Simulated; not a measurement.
Single-point calculation, with input and output: C$_{3}$H$_{9}$OSi

- system: C$_{3}$H$_{9}$OSi, multiplicity 2
- method: PBE/def2-SVP, UKS

The geometry was optimised with B3LYP/def2-SVP.

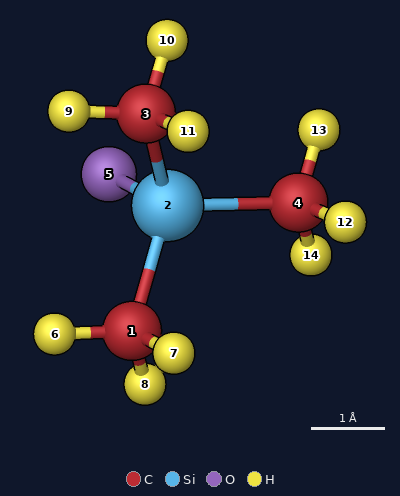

**Figure 1.** The structure as given in the input (ball-and-stick view, seen at a tilt; atoms are numbered from 1 in the order of the input). Bond lengths as drawn: C–H 1.10 Å, C–Si 1.88 to 1.90 Å and O–Si 1.69 Å.

### Summary

| quantity | value |
| --- | --- |
| outcome | converged |
| total energy | −483.798622 hartree |
| basis functions | 119 |
| ⟨S²⟩ | 0.753 |
| SCF solution under orbital rotations | stable |
| hardware | 8 threads of Arm Neoverse V1, 24 GiB of memory available, shared host |
| wall time | 2.1 s (CPU time 15 s) |
| peak memory | 0.3 GiB |

### The input
```yaml
crystal:
  periodic: [false, false, false]
  atoms:
    - symbol: C
      position_ang: [-1.791991, 0.187956, 0.071745]
    - symbol: Si
      position_ang: [0.074967, 0.205362, -0.175529]
    - symbol: C
      position_ang: [0.979044, 0.370538, 1.468349]
    - symbol: C
      position_ang: [0.651291, -1.337034, -1.117384]
    - symbol: O
      position_ang: [0.533585, 1.428696, -1.245423]
    - symbol: H
      position_ang: [-2.138512, 1.118964, 0.549629]
    - symbol: H
      position_ang: [-2.098496, -0.652191, 0.717608]
    - symbol: H
      position_ang: [-2.313023, 0.089698, -0.893868]
    - symbol: H
      position_ang: [0.703108, 1.306279, 1.981646]
    - symbol: H
      position_ang: [2.069921, 0.378301, 1.315161]
    - symbol: H
      position_ang: [0.730161, -0.465701, 2.143401]
    - symbol: H
      position_ang: [0.405617, -2.227261, -0.513150]
    - symbol: H
      position_ang: [1.738386, -1.318250, -1.286442]
    - symbol: H
      position_ang: [0.143792, -1.423486, -2.089843]
basis:
  gaussian:
    orbitals: def2-SVP
total_charge: 0
hamiltonian:
  xc: {name: PBE}
magnetization:
  spin_polarized: true
  initial_magnetization: 1
```

Run as:
```bash
dft run run.yaml --threads 8 --pin off --max-ram 17400MiB --events-out events.jsonl --progress --plain --runs-dir runs
```

### Output
```
Functional definition: PBE
  name "PBE"
  parameter kappa = 0.804
  parameter beta = 0.06672455060314922
  exchange = pbe_x(kappa = kappa, mu = beta*pi^2/3)
  correlation = pbe_c(beta = beta)
1335 factors; their error is unknown
mean field evaluation 1: about -13147.4198 eV, gradient 6.0e1 eV
mean field evaluation 2: about -13129.7137 eV, gradient 7.8e1 eV
mean field evaluation 4: about -13164.3142 eV, gradient 1.1e1 eV
mean field evaluation 8: about -13164.8966 eV, gradient 1.2e-1 eV
mean field evaluation 16: about -13164.8311 eV, gradient 1.1e-3 eV
mean field evaluation 32: about -13164.8174 eV, gradient 1.4e0 eV
mean field -13164.83113831 eV, -483.7986208898 hartree, gradient 4.9e-6 eV, S^2 0.752618; 3 other end points of the search recorded, 0 dependent functions left out
reference -13164.83117535 eV, -483.7986222511 hartree; 25, 24 occupied and 94, 95 virtual orbitals, 1335 factors
Total energy: -13164.83117535 eV, -483.7986222511 hartree
```
